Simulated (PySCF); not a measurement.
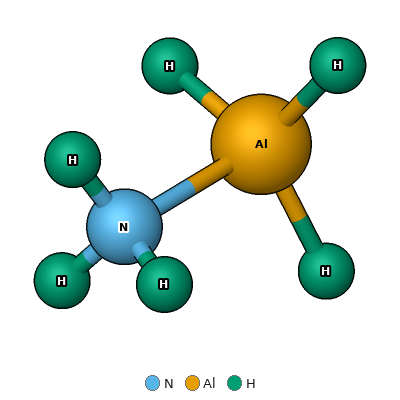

Geometry used (AlNH₆, SMILES [NH3+][AlH3-], singlet).

Simulated rotational absorption lines between 75 and 110 GHz at 20 K: rigid rotor with the equilibrium constants and dipole of one optimised conformer (PBE0-D3(BJ)/def2-SVP, PySCF), commonest isotopes; no centrifugal distortion, hyperfine structure, internal rotation or nuclear-spin weights; lines within 1 MHz of each other are summed.

Question: What are the rotational constants, and what kind of rotor is it?

Answer: Rotational constants A, B, C = 48.88, 8.921, 8.920 GHz; Ray's κ = −1.00, a prolate symmetric top.

Question: Which dipole components drive the lines?

Answer:
|μa|, |μb|, |μc| = 5.75, 0.00, 0.01 D; a-type lines carry 100 % of the intensity in this range.

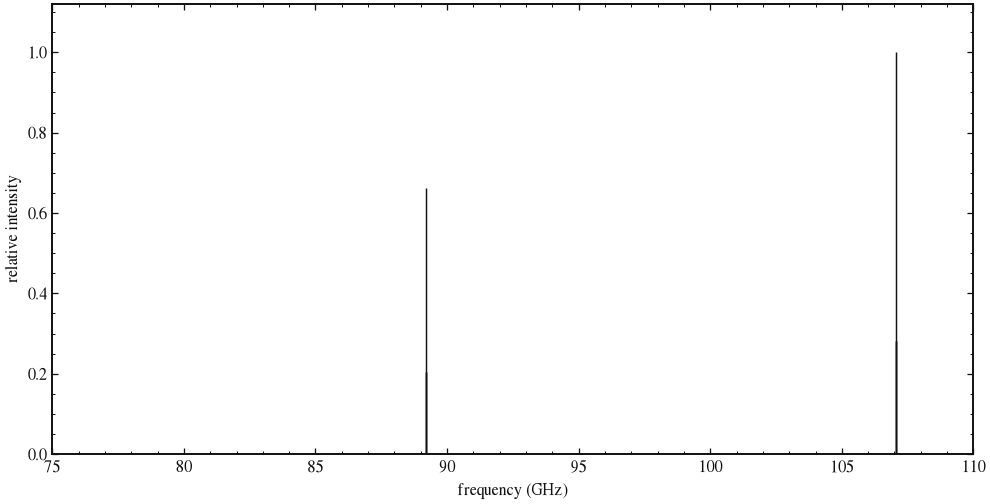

Known limits of this run: coarse grid, loose stop and no frequency check, small forces are noise and the end may be a saddle.

The PBE0-D3(BJ)/def2-SVP geometry optimisation behind this (8 atoms in its input) needed 9.2 s on one thread of Arm Neoverse N1, with a peak memory of 0.29 GiB. The host was shared with other jobs, which can slow a run.
